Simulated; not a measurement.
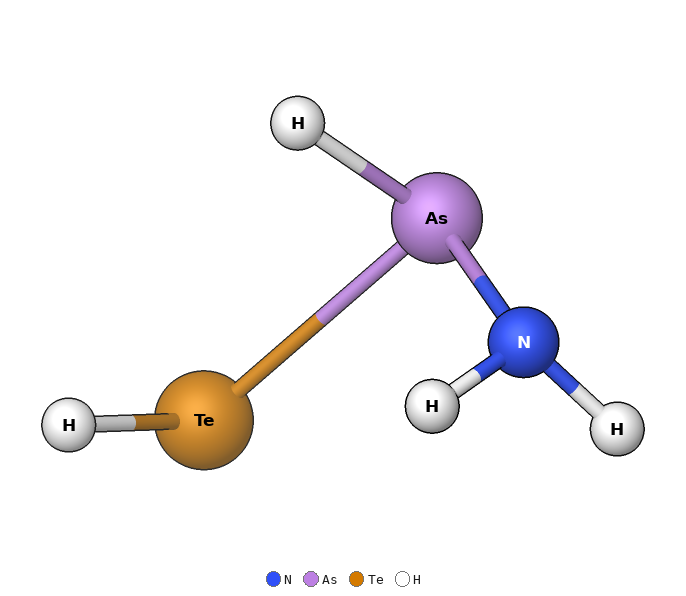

The structure as it stands in the input.

The calculation was set up as follows.

```yaml
crystal:
  periodic: [false, false, false]
  atoms:
    - {symbol: N, position_ang: [-1.035659, 0.748119, -0.623670]}
    - {symbol: As, position_ang: [-0.689063, -0.062710, 0.992521]}
    - {symbol: Te, position_ang: [1.066685, -1.943696, 0.527353]}
    - {symbol: H, position_ang: [-1.702288, 0.217121, -1.168469]}
    - {symbol: H, position_ang: [-0.222872, 0.936793, -1.194830]}
    - {symbol: H, position_ang: [0.384342, 0.938670, 1.388661]}
    - {symbol: H, position_ang: [2.260055, -0.902297, 0.032835]}
basis:
  gaussian: {orbitals: def2-SVP}
hamiltonian: {xc: {name: PBE}, dispersion: d3bjatm}
md: {timestep: 0.5 fs, n_steps: 30, ensemble: nvt_nose_hoover, temperature: 500, initial_velocities: maxwell_boltzmann, seed: 912}
```

It was started with:

```sh
dft run in.yaml --threads 2 --pin off --events-out ev --progress --plain --max-ram 4352MiB
```

Result (its end):

```
mean field -69669.99405676 eV, -2560.3250575677 hartree, gradient 7.1e-6 eV, S^2 0.000000; 1 other end points of the search recorded, 0 dependent functions left out
the calculation of the forces begins
reference -69669.99408745 eV, -2560.3250586956 hartree; 34, 34 occupied and 58, 58 virtual orbitals, 1087 factors
md step    30: t =    15.00 fs  T =   405.3 K  F+E_penalty+E_count = -69670.16680411 eV  E_kin = 0.261936 eV  conserved = -69669.90643528 eV  (30 SCF iters)
Total energy: -69670.16683481 eV, -2560.3314070439 hartree
Atom 0 at    -1.016163     0.754418    -0.670249 Å, force     0.923458    -0.686139    -0.897887 eV/Å
Atom 1 at    -0.698664    -0.057817     1.010516 Å, force     0.274017     0.533381    -0.138131 eV/Å
Atom 2 at     1.068697    -1.944642     0.520850 Å, force     0.166438    -0.294591     0.003698 eV/Å
Atom 3 at    -1.740161     0.141698    -1.097507 Å, force     0.221400     0.333968    -0.114979 eV/Å
Atom 4 at    -0.153171     0.661582    -1.313632 Å, force    -1.386726     0.198447     1.027467 eV/Å
Atom 5 at     0.471692     0.908180     1.317835 Å, force    -0.174102    -0.072034     0.133394 eV/Å
Atom 6 at     2.328865    -0.852668     0.284365 Å, force    -0.024485    -0.013031    -0.013561 eV/Å
Dipole moment:    -0.028169     0.016186    -0.181579 e Å
```

The run converged.

The run behind this (7 atoms in its input) took 46 s of wall time on 2 threads of Arm Neoverse V1. The host was shared, and the program was a development build.
